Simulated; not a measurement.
# Converging the field response of a CaS (001) film

Which settings does the induced dipole of a CaS (001) film need, and which can be cut?

Method: plane-wave DFT, PBE, built-in PAW, in the first sound run; inputs show where later runs differ.

### 1. Starting point

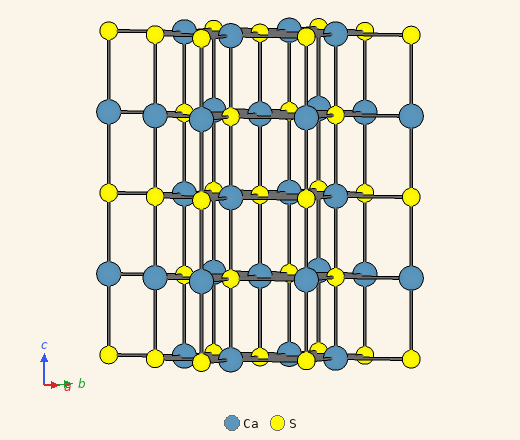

The cell as given, from the side, with the c axis up (calcium blue, sulfur yellow). 2×2×1 cells are drawn. Some periodic images of atoms are drawn too.

The cell holds 10 atoms: 5 Ca and 5 S. Cell: a = 4.023 Å, b = 4.023 Å, c = 29.380 Å, α = 90.0°, β = 90.0°, γ = 90.0°. It derives from CaS (rocksalt CaS). Vacuum lies along c.

### 2. Run, setting first choice

The first choice: the default cutoff of 420 eV, a 8×8×1 mesh, 18 Å of vacuum, 0.1 V/Å and a tight threshold. Each later run changes one input against this one; other functionals and files bring their own cutoffs.

input.yaml reads:

```yaml
crystal:
  lattice:
    - [4.02343758, 0.0, 0.0]
    - [0.0, 4.02343758, 0.0]
    - [0.0, 0.0, 29.38]
  atoms:
    - { symbol: Ca, position: [0.5, 0.5, 0.3063308373] }
    - { symbol: S, position: [0.0, 0.0, 0.3063308373] }
    - { symbol: Ca, position: [0.0, 0.0, 0.4031654187] }
    - { symbol: S, position: [0.5, 0.5, 0.4031654187] }
    - { symbol: Ca, position: [0.5, 0.5, 0.5] }
    - { symbol: S, position: [0.0, 0.0, 0.5] }
    - { symbol: Ca, position: [0.0, 0.0, 0.5968345813] }
    - { symbol: S, position: [0.5, 0.5, 0.5968345813] }
    - { symbol: Ca, position: [0.5, 0.5, 0.6936691627] }
    - { symbol: S, position: [0.0, 0.0, 0.6936691627] }
kpoints:
  mp_grid: { grid: [8, 8, 1] }
hamiltonian:
  xc: pbe
scf:
  occupations: { method: fixed }
  convergence: { dr2_threshold: 1.0e-10 }
efield:
  axis: 3
  dipole_correction: true
  ramp_position: 0.97
  ramp_width: 0.06
  amplitude: 0.1
output:
  write_potential: true
  write_density: true
  volumetric_format: npy
```

On the command line:

```sh
$ dft run input.yaml --threads 4 --pin off --max-ram 6144MiB --backend cpu --events-out ev --progress --plain --runs-dir out
```

Numbers of over 12 decimals in the logs are rounded to 6 here.

Output:

```text
Engine: dft, x86_64-unknown-linux-gnu
Pseudopotentials: kind: paw
Pseudopotential: Ca, paw, valence charge 10, recommended cutoff 420 eV (normal), Ca.paw
Pseudopotential: S, paw, valence charge 6, recommended cutoff 420 eV (normal), S.paw
Functional definition: PBE
  parameter kappa = 0.804
  parameter beta = 0.066725
  exchange = pbe_x(kappa = kappa, mu = beta*pi^2/3)
  correlation = pbe_c(beta = beta)
Crystal: 10 atoms, lattice volume = 475.605 Å³
Basis set: ecut = 420 eV, 9291 PW (Γ)
Bands: 50, of which v1, the nominal top of the filled ones, is band 40 counted from 1 (39 counted from 0)
Symmetry: 8 space group operations
k-points: 15 of 64
Non-local potential: Ca, projectors of the file, l = 0: 3, l = 1: 2, l = 2: 2
Non-local potential: S, projectors of the file, l = 0: 2, l = 1: 2, l = 2: 2
PAW form: soft (Blöchl's): semilocal exchange-correlation on the pseudo side does not see the compensation charge
PAW one-centre angular grid: Ca, 110 points (default); XC on 64 Gauss nodes
PAW one-centre angular grid: S, 110 points (default); XC on 64 Gauss nodes
Initial density: superposition of atomic densities (neutral atoms: chi_scale 0, normalization atom, screened)
Initial wavefunctions: pseudopotential atomic-orbital guess
Functional: x = pbe(κ = 0.804, μ = 0.219515), c = pbe(β = 0.066725)
SCF iter   1: F=—  HF=-13617.593607 eV  |F-HF|=—  |Δ(HF+E_count)|=         —  Δρ=2.55e-2  dr2=8.05e0  ethr=3.10e-3  p=0.132 e·Å  D=5.02e-2 V/Å  ΔV_dip=-1.47 eV  dr2_dipole=2.63e-3  V_vac-E_F(+/−)=9.70/8.47 eV  ⟨swp⟩=8.8  Hψ=3589  notcnv=0  defer=108
efield: sawtooth ramp at fractional position 0.9700 (set: `efield.ramp_position`, or a place that a band, a saddle search or an elastic batch's reference lends), width 0.0600; the density the first Hamiltonian is built on has a dipole p = 0.132 e·Å; the dipole correction subtracts the counter field D = 5.02e-2 V/Å, which shifts the + side's vacuum level by -1.47 eV against the − side's; the planar-averaged density in the ramp window peaks in size at 5.5e-8 e/Å³
preconditioner: auto → Resta (q_TF=auto, 2.027 Å⁻¹)  ε∞=2.3  [insulator: Δε(μ)=3.103 eV  Ē_g=9.342 eV  n_scr=70 (ndim 8)  ℏωp=10.8 eV  f_vac=0.454  ε∞_Penn≈2.3  vacuum switching on, ρ_ref=6.3e-3 e/Å³]
SCF iter   2: F=—  HF=-13615.424767 eV  |F-HF|=—  |Δ(HF+E_count)|=    2.17e0  Δρ=1.04e-2  dr2=8.52e-1  ethr=3.10e-3  p=0.105 e·Å  D=3.98e-2 V/Å  ΔV_dip=-1.17 eV  dr2_dipole=6.17e-5  V_vac-E_F(+/−)=6.90/5.37 eV  ⟨swp⟩=4.3  Hψ=1569  notcnv=0  defer=107  κ⁻¹=1.0e0(r=1)
SCF iter   3: F=—  HF=-13615.372124 eV  |F-HF|=—  |Δ(HF+E_count)|=   5.26e-2  Δρ=5.44e-3  dr2=1.69e-1  ethr=1.07e-3  p=0.109 e·Å  D=4.16e-2 V/Å  ΔV_dip=-1.22 eV  dr2_dipole=1.98e-5  V_vac-E_F(+/−)=5.87/4.39 eV  ⟨swp⟩=3.3  Hψ=1118  notcnv=0  defer=114  κ⁻¹=2.5e-2(r=2)
SCF iter   4: F=—  HF=-13615.417998 eV  |F-HF|=—  |Δ(HF+E_count)|=   4.59e-2  Δρ=1.17e-3  dr2=9.59e-3  ethr=2.11e-4  p=0.105 e·Å  D=4.01e-2 V/Å  ΔV_dip=-1.18 eV  dr2_dipole=2.40e-5  V_vac-E_F(+/−)=5.32/3.80 eV  ⟨swp⟩=3.5  Hψ=1067  notcnv=0  defer=119  κ⁻¹=2.3e-3(r=3)
SCF iter   5: F=—  HF=-13615.423291 eV  |F-HF|=—  |Δ(HF+E_count)|=   5.29e-3  Δρ=5.16e-4  dr2=9.92e-4  ethr=1.20e-5  p=0.108 e·Å  D=4.12e-2 V/Å  ΔV_dip=-1.21 eV  dr2_dipole=2.39e-6  V_vac-E_F(+/−)=5.17/3.68 eV  ⟨swp⟩=3.8  Hψ=1146  notcnv=0  defer=120  κ⁻¹=2.6e-4(r=4)
SCF iter   6: F=—  HF=-13615.424459 eV  |F-HF|=—  |Δ(HF+E_count)|=   1.17e-3  Δρ=1.46e-4  dr2=8.92e-5  ethr=1.24e-6  p=0.107 e·Å  D=4.09e-2 V/Å  ΔV_dip=-1.20 eV  dr2_dipole=1.21e-6  V_vac-E_F(+/−)=5.18/3.68 eV  ⟨swp⟩=2.6  Hψ=1285  notcnv=0  defer=120  κ⁻¹=3.2e-5(r=5)
SCF iter   7: F=—  HF=-13615.424513 eV  |F-HF|=—  |Δ(HF+E_count)|=   5.38e-5  Δρ=7.23e-5  dr2=1.76e-5  ethr=1.11e-7  p=0.108 e·Å  D=4.11e-2 V/Å  ΔV_dip=-1.21 eV  dr2_dipole=7.66e-8  V_vac-E_F(+/−)=5.17/3.68 eV  ⟨swp⟩=2.0  Hψ=938  notcnv=0  defer=119  κ⁻¹=5.0e-6(r=6)
SCF iter   8: F=—  HF=-13615.424534 eV  |F-HF|=—  |Δ(HF+E_count)|=   2.09e-5  Δρ=1.88e-5  dr2=1.56e-6  ethr=2.20e-8  p=0.108 e·Å  D=4.10e-2 V/Å  ΔV_dip=-1.21 eV  dr2_dipole=4.55e-9  V_vac-E_F(+/−)=5.17/3.67 eV  ⟨swp⟩=2.0  Hψ=1236  notcnv=0  defer=115  κ⁻¹=2.2e-7(r=7)
SCF iter   9: F=—  HF=-13615.424631 eV  |F-HF|=—  |Δ(HF+E_count)|=   9.79e-5  Δρ=6.40e-6  dr2=1.92e-7  ethr=1.95e-9  p=0.108 e·Å  D=4.10e-2 V/Å  ΔV_dip=-1.21 eV  dr2_dipole=2.43e-9  V_vac-E_F(+/−)=5.17/3.67 eV  ⟨swp⟩=2.0  Hψ=1261  notcnv=0  defer=108  κ⁻¹=8.1e-8(r=8)
SCF iter  10: F=—  HF=-13615.424632 eV  |F-HF|=—  |Δ(HF+E_count)|=   1.50e-7  Δρ=2.46e-6  dr2=3.51e-8  ethr=2.40e-10  p=0.108 e·Å  D=4.10e-2 V/Å  ΔV_dip=-1.21 eV  dr2_dipole=4.97e-12  V_vac-E_F(+/−)=5.17/3.67 eV  ⟨swp⟩=2.0  Hψ=948  notcnv=0  defer=108  κ⁻¹=3.4e-8(r=8)
SCF iter  11: F=—  HF=-13615.424632 eV  |F-HF|=—  |Δ(HF+E_count)|=   1.22e-8  Δρ=8.95e-7  dr2=4.17e-9  ethr=4.39e-11  p=0.108 e·Å  D=4.10e-2 V/Å  ΔV_dip=-1.21 eV  dr2_dipole=6.37e-12  V_vac-E_F(+/−)=5.17/3.67 eV  ⟨swp⟩=2.0  Hψ=1225  notcnv=0  defer=108  κ⁻¹=3.4e-8(r=8)
SCF iter  12: F=—  HF=-13615.424632 eV  |F-HF|=—  |Δ(HF+E_count)|=  2.18e-10  Δρ=2.23e-7  dr2=1.82e-10  ethr=5.21e-12  p=0.108 e·Å  D=4.10e-2 V/Å  ΔV_dip=-1.21 eV  dr2_dipole=6.56e-13  V_vac-E_F(+/−)=5.17/3.67 eV  ⟨swp⟩=2.0  Hψ=1225  notcnv=0  defer=108  κ⁻¹=6.7e-8(r=8)
SCF iter  13: F=-13615.424632 eV  HF=-13615.424632 eV  |F-HF|=1.64e-11  |Δ(HF+E_count)|=  3.33e-10  Δρ=6.46e-8  dr2=1.62e-11  ethr=1.00e-12  p=0.108 e·Å  D=4.10e-2 V/Å  ΔV_dip=-1.21 eV  dr2_dipole=9.68e-14  V_vac-E_F(+/−)=5.17/3.67 eV  ⟨swp⟩=29.1  Hψ=4748  notcnv=0
SCF 1 converged in 13 iterations: F = -13615.424632 eV  dr2 = 1.62e-11
  greatest PAW one-centre occupation: 0.995 electrons in one spin orbital (limit 2), on the Ca atom at site 6 (counted from 0), in its partial waves of l = 0
WARN: The output density's exchange-correlation potential varies sharply where the density is thin. Do not read a vacuum level from v_tot or v_xc, or from such a field of the output density. On a cell that repeats whose density bears no net charge and no dipole along the vacuum's axis use v_es (v_loc + v_h of the components); under efield.dipole_correction with no amplitude use v_es + v_field, which holds any externa [...]
SCF converged after 13 iterations
Stability not checked: this state was not tested for a lower state beside it, because the mixer in use, unlike msr1, does not test its closes by its own steps (another_mixer; see scf.mixing.algorithm and scf.lower_state_search)
Free energy (F): -13615.424632 eV
Harris-Foulkes:  -13615.424632 eV  (|F-HF|=1.64e-11)
Internal energy: -13615.424632 eV  (E = F + TS)
E sigma→0 (E₀):  -13615.424632 eV
Fermi energy:    0.634702 eV
Dipole field:    D = 0.041038 V/Å  (p = 0.107863 e·Å, saw-weighted, corrected)
Work function:   not extracted (applied field tilts the vacuum); planar V_es + V_field profile in the machine report
Levels:          The Fermi level and band energies are counted from a zero that moves with the ramp; work functions are not
--- Per-component energies (eV) ---
  E_band       = -1102.876013
  E_kinetic    = 1929.300753
  E_local      = -52025.572112  (includes V_loc(G=0)·N_el)
  E_nonlocal   = 458.182141
  E_hartree    = 25092.173262
  E_xc         = -1178.557117
  E_vxc        = -1301.962200  (∫ρ·V_xc dr)
  E_paw        = -7293.189510  (= ΣΔE_a)
  E_vpaw       = -347.164518  (= ΣTr[D̂ρ^β])
  E_aug_tail   = -0.000021  (compensation charges beyond the density's cutoff)
  E_efield     = -0.008573  (sawtooth field / dipole correction)
  E_vefield    = -0.006360  (∫n·V_field dr)
  E_ewald      = 19402.246545
  E_smearing   = -0.000000  (= −TS)
  E_closure    = 0.000000  (closes the sum)
  Σ components = -13615.424632   (vs F -13615.424632, Δ=0.00e0)
--- Band table (eV; the first three rows and the last of 15) ---
  k-point 0: bands = [... 36 lower, 0.4416, 0.4416, 0.6347, 0.6347, 3.0600, 3.3068, 3.6242, 3.6699, ... 6 higher]
  k-point 1: bands = [... 36 lower, 0.1935, 0.2961, 0.3583, 0.4735, 3.4589, 3.6786, 3.7573, 4.0126, ... 6 higher]
  k-point 2: bands = [... 36 lower, -0.0922, -0.0184, 0.1375, 0.1385, 4.0128, 4.3468, 4.3921, 4.5494, ... 6 higher]
  k-point 14: bands = [... 36 lower, -0.2847, -0.2847, -0.0830, 0.1621, 3.2678, 3.2678, 4.0033, 4.0033, ... 6 higher]
```

It took 7.6 s on 4 threads of Intel Xeon Platinum 8559C (Emerald Rapids), shared host; peak memory 1 GiB.

This step gave:

```yaml
gap_on_the_k_mesh: 2.425 eV
dipole_along_the_normal: 0.1079 e·Å
equivalent_conductor_thickness_p_eps_0ae: 12.06 Å
```

Running mean over 2.845 Å of the planar mean, with the applied field; the ramp of the sawtooth is left out. Electron's electrostatic potential energy less the highest filled level against z:

```csv
z (Å),electron's electrostatic potential energy less the highest filled level (eV)
5.0,4.08
7.5,0.931
10.0,-2.82
12.5,-2.77
15.0,-2.74
17.5,-2.66
20.0,-2.67
22.5,3.80
25.0,4.88
```

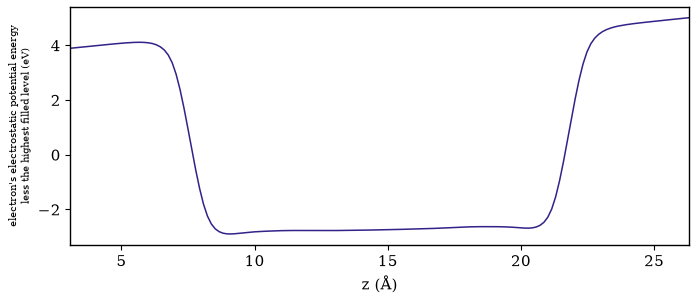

Electron's electrostatic potential energy less the highest filled level, plotted against z.

The dipole corresponds to a conductor 12.057 Å thick.

### 3. Run, box 29.4 Å

input.yaml, as its differences from that of step 2:

```diff
@@ -29,2 +29,4 @@
   amplitude: 0.1
+basis:
+  ecutwfc: "250 eV"
 output:
```

Output:

```text
Warning: basis.ecutwfc = 250 eV is below the records' recommended 420 eV, and the density's cutoff is lower with it unless basis.ecutrho_ratio is high enough to keep the records' density cutoff: compare with a run at a higher cutoff
[...]
Crystal: 10 atoms, lattice volume = 475.605 Å³
Basis set: ecut = 250 eV, 4315 PW (Γ)
[...]
k-point 0: bands = [... 36 lower, 0.4437, 0.4437, 0.6375, 0.6375, 3.0904, 3.3470, 3.6244, 3.7227, ... 6 higher]
  k-point 1: bands = [... 36 lower, 0.1980, 0.2996, 0.3631, 0.4780, 3.4953, 3.7153, 3.7680, 4.0644, ... 6 higher]
  k-point 2: bands = [... 36 lower, -0.0853, -0.0110, 0.1450, 0.1461, 4.0236, 4.3890, 4.4250, 4.5967, ... 6 higher]
  k-point 14: bands = [... 36 lower, -0.2858, -0.2858, -0.0820, 0.1638, 3.3076, 3.3076, 4.0507, 4.0507, ... 6 higher]
[key lines of the parts left out:]
SCF converged after 13 iterations
Free energy (F): -13614.235800 eV
Fermi energy:    0.637469 eV
Dipole field:    D = 0.040967 V/Å  (p = 0.107675 e·Å, saw-weighted, corrected)
```

Wall time 3.7 s (4 threads); peak memory 0.66 GiB.

The dipole corresponds to a conductor 12.036 Å thick, -0.17 % from the first choice, at 0.48 times its CPU time.

### 4. Single point, box 29.4 Å

input.yaml, as its differences from that of step 3:

```diff
@@ -30,3 +30,3 @@
 basis:
-  ecutwfc: "250 eV"
+  ecutwfc: "330 eV"
 output:
```

Output:

```text
[...]
Crystal: 10 atoms, lattice volume = 475.605 Å³
Basis set: ecut = 330 eV, 6411 PW (Γ)
Bands: 50, of which v1, the nominal top of the filled ones, is band 40 counted from 1 (39 counted from 0)
Symmetry: 8 space group operations
k-points: 15 of 64
[...]
k-point 0: bands = [... 36 lower, 0.4417, 0.4417, 0.6348, 0.6348, 3.0625, 3.3094, 3.6249, 3.6724, ... 6 higher]
  k-point 1: bands = [... 36 lower, 0.1937, 0.2962, 0.3585, 0.4736, 3.4611, 3.6808, 3.7582, 4.0152, ... 6 higher]
  k-point 2: bands = [... 36 lower, -0.0920, -0.0183, 0.1377, 0.1387, 4.0138, 4.3488, 4.3936, 4.5513, ... 6 higher]
  k-point 14: bands = [... 36 lower, -0.2847, -0.2847, -0.0829, 0.1623, 3.2699, 3.2699, 4.0051, 4.0051, ... 6 higher]
[key lines of the parts left out:]
SCF converged after 13 iterations
Free energy (F): -13615.396830 eV
Fermi energy:    0.634783 eV
Dipole field:    D = 0.041035 V/Å  (p = 0.107854 e·Å, saw-weighted, corrected)
```

Elapsed: 5.3 s, on 4 threads; peak memory 0.8 GiB.

The dipole corresponds to a conductor 12.056 Å thick, -0.01 % from the first choice, at 0.69 times its CPU time.

### 5. Run, box 29.4 Å (run 2)

input.yaml, as its differences from that of step 4:

```diff
@@ -30,3 +30,3 @@
 basis:
-  ecutwfc: "330 eV"
+  ecutwfc: "600 eV"
 output:
```

Output:

```text
[...]
Crystal: 10 atoms, lattice volume = 475.605 Å³
Basis set: ecut = 600 eV, 15697 PW (Γ)
Bands: 50, of which v1, the nominal top of the filled ones, is band 40 counted from 1 (39 counted from 0)
Symmetry: 8 space group operations
k-points: 15 of 64
[...]
k-point 0: bands = [... 36 lower, 0.4416, 0.4416, 0.6347, 0.6347, 3.0600, 3.3068, 3.6233, 3.6699, ... 6 higher]
  k-point 1: bands = [... 36 lower, 0.1935, 0.2961, 0.3583, 0.4735, 3.4589, 3.6785, 3.7565, 4.0126, ... 6 higher]
  k-point 2: bands = [... 36 lower, -0.0922, -0.0184, 0.1375, 0.1385, 4.0122, 4.3467, 4.3918, 4.5493, ... 6 higher]
  k-point 14: bands = [... 36 lower, -0.2847, -0.2847, -0.0831, 0.1621, 3.2679, 3.2679, 4.0033, 4.0033, ... 6 higher]
[key lines of the parts left out:]
SCF converged after 13 iterations
Free energy (F): -13615.426769 eV
Fermi energy:    0.634706 eV
Dipole field:    D = 0.041038 V/Å  (p = 0.107864 e·Å, saw-weighted, corrected)
```

Wall time 13 s (4 threads); peak memory 1.6 GiB.

The dipole corresponds to a conductor 12.057 Å thick, +0.00 % from the first choice, at 1.8 times its CPU time.

### 6. Run, box 29.4 Å (run 3)

input.yaml, as its differences from that of step 5:

```diff
@@ -17,3 +17,3 @@
 kpoints:
-  mp_grid: { grid: [8, 8, 1] }
+  mp_grid: { grid: [1, 1, 1] }
 hamiltonian:
@@ -29,4 +29,2 @@
   amplitude: 0.1
-basis:
-  ecutwfc: "600 eV"
 output:
```

Output:

```text
[...]
Crystal: 10 atoms, lattice volume = 475.605 Å³
Basis set: ecut = 420 eV, 9291 PW (Γ)
Bands: 50, of which v1, the nominal top of the filled ones, is band 40 counted from 1 (39 counted from 0)
Symmetry: 8 space group operations
k-points: 1
[...]
Internal energy: -13597.605022 eV  (E = F + TS)
E sigma→0 (E₀):  -13597.605022 eV
Fermi energy:    0.788942 eV
Dipole field:    D = 0.046728 V/Å  (p = 0.122818 e·Å, saw-weighted, corrected)
Work function:   not extracted (applied field tilts the vacuum); planar V_es + V_field profile in the machine report
[...]
--- Band table (eV) ---
  k-point 0: bands = [... 36 lower, 0.6413, 0.6413, 0.7889, 0.7889, 2.5414, 2.8401, 3.1834, 3.6062, ... 6 higher]
[key lines of the parts left out:]
SCF converged after 14 iterations
Free energy (F): -13597.605022 eV
```

Run time: 0.8 s. Hardware: 4 threads; peak memory 0.46 GiB.

The dipole corresponds to a conductor 13.729 Å thick, +13.86 % from the first choice, at 0.081 times its CPU time.

### 7. Run, box 29.4 Å (run 4)

input.yaml, as its differences from that of step 6:

```diff
@@ -17,3 +17,3 @@
 kpoints:
-  mp_grid: { grid: [1, 1, 1] }
+  mp_grid: { grid: [2, 2, 1] }
 hamiltonian:
```

Output:

```text
[...]
Crystal: 10 atoms, lattice volume = 475.605 Å³
Basis set: ecut = 420 eV, 9291 PW (Γ)
Bands: 50, of which v1, the nominal top of the filled ones, is band 40 counted from 1 (39 counted from 0)
Symmetry: 8 space group operations
k-points: 3 of 4
[...]
Work function:   not extracted (applied field tilts the vacuum); planar V_es + V_field profile in the machine report
[...]
--- Band table (eV) ---
  k-point 0: bands = [... 36 lower, 0.5278, 0.5278, 0.7143, 0.7143, 3.0755, 3.3225, 3.6384, 3.6805, ... 6 higher]
  k-point 1: bands = [... 36 lower, -0.3764, -0.3590, -0.1840, -0.1597, 4.6708, 4.9844, 5.6107, 5.6855, ... 6 higher]
  k-point 2: bands = [... 36 lower, -0.2170, -0.2170, 0.0120, 0.2470, 3.2622, 3.2622, 3.9997, 3.9997, ... 6 higher]
[key lines of the parts left out:]
SCF converged after 13 iterations
Free energy (F): -13614.310364 eV
Fermi energy:    0.714258 eV
Dipole field:    D = 0.041730 V/Å  (p = 0.109682 e·Å, saw-weighted, corrected)
```

Elapsed: 1.2 s, on 4 threads; peak memory 0.71 GiB.

The dipole corresponds to a conductor 12.260 Å thick, +1.69 % from the first choice, at 0.14 times its CPU time.

### 8. Single point, box 29.4 Å (run 2)

input.yaml, as its differences from that of step 7:

```diff
@@ -17,3 +17,3 @@
 kpoints:
-  mp_grid: { grid: [2, 2, 1] }
+  mp_grid: { grid: [4, 4, 1] }
 hamiltonian:
```

Output:

```text
[...]
Crystal: 10 atoms, lattice volume = 475.605 Å³
Basis set: ecut = 420 eV, 9291 PW (Γ)
Bands: 50, of which v1, the nominal top of the filled ones, is band 40 counted from 1 (39 counted from 0)
Symmetry: 8 space group operations
k-points: 6 of 16
[...]
k-point 0: bands = [... 36 lower, 0.4454, 0.4454, 0.6383, 0.6383, 3.0609, 3.3077, 3.6249, 3.6708, ... 6 higher]
  k-point 1: bands = [... 36 lower, -0.0893, -0.0153, 0.1408, 0.1413, 4.0132, 4.3475, 4.3925, 4.5501, ... 6 higher]
  k-point 2: bands = [... 36 lower, -0.4394, -0.4195, -0.2547, -0.2294, 4.6745, 5.0035, 5.6059, 5.6760, ... 6 higher]
  k-point 5: bands = [... 36 lower, -0.2816, -0.2816, -0.0791, 0.1658, 3.2678, 3.2678, 4.0033, 4.0033, ... 6 higher]
[key lines of the parts left out:]
SCF converged after 13 iterations
Free energy (F): -13615.403475 eV
Fermi energy:    0.638292 eV
Dipole field:    D = 0.041050 V/Å  (p = 0.107894 e·Å, saw-weighted, corrected)
```

Elapsed: 2.9 s, on 4 threads; peak memory 0.77 GiB.

The dipole corresponds to a conductor 12.060 Å thick, +0.03 % from the first choice, at 0.36 times its CPU time.

### 9. Run, box 29.4 Å (run 5)

input.yaml, as its differences from that of step 8:

```diff
@@ -17,3 +17,3 @@
 kpoints:
-  mp_grid: { grid: [4, 4, 1] }
+  mp_grid: { grid: [16, 16, 1] }
 hamiltonian:
```

Output:

```text
[...]
Crystal: 10 atoms, lattice volume = 475.605 Å³
Basis set: ecut = 420 eV, 9291 PW (Γ)
Bands: 50, of which v1, the nominal top of the filled ones, is band 40 counted from 1 (39 counted from 0)
Symmetry: 8 space group operations
k-points: 45 of 256
[...]
k-point 0: bands = [... 36 lower, 0.4416, 0.4416, 0.6347, 0.6347, 3.0600, 3.3068, 3.6242, 3.6699, ... 6 higher]
  k-point 1: bands = [... 36 lower, 0.3983, 0.4026, 0.5160, 0.5912, 3.1699, 3.4112, 3.6592, 3.7662, ... 6 higher]
  k-point 2: bands = [... 36 lower, 0.1935, 0.2961, 0.3583, 0.4735, 3.4589, 3.6785, 3.7573, 4.0126, ... 6 higher]
  k-point 44: bands = [... 36 lower, -0.2847, -0.2847, -0.0830, 0.1621, 3.2678, 3.2678, 4.0033, 4.0033, ... 6 higher]
[key lines of the parts left out:]
SCF converged after 13 iterations
Free energy (F): -13615.424705 eV
Fermi energy:    0.634674 eV
Dipole field:    D = 0.041038 V/Å  (p = 0.107863 e·Å, saw-weighted, corrected)
```

Elapsed: 22 s, on 4 threads; peak memory 1.5 GiB.

The dipole corresponds to a conductor 12.057 Å thick, +0.00 % from the first choice, at 3.0 times its CPU time.

(Continued in part 2 of 3.)

[Logs are printed without paths, hosts, clocks, repeated set-up lines and the standing remarks that a program may print on its own settings, such as how far it seeks lower states.]

[Hosts, paths, dates, database ids (printed as entryN), source tags and the programs' standing remarks are cut or masked in the printed files.]

[Maps of the electrostatic potential energy from the program leave out the sawtooth potential of an applied field or a dipole correction, so their vacuum need not be flat; planar profiles and work functions include it.]
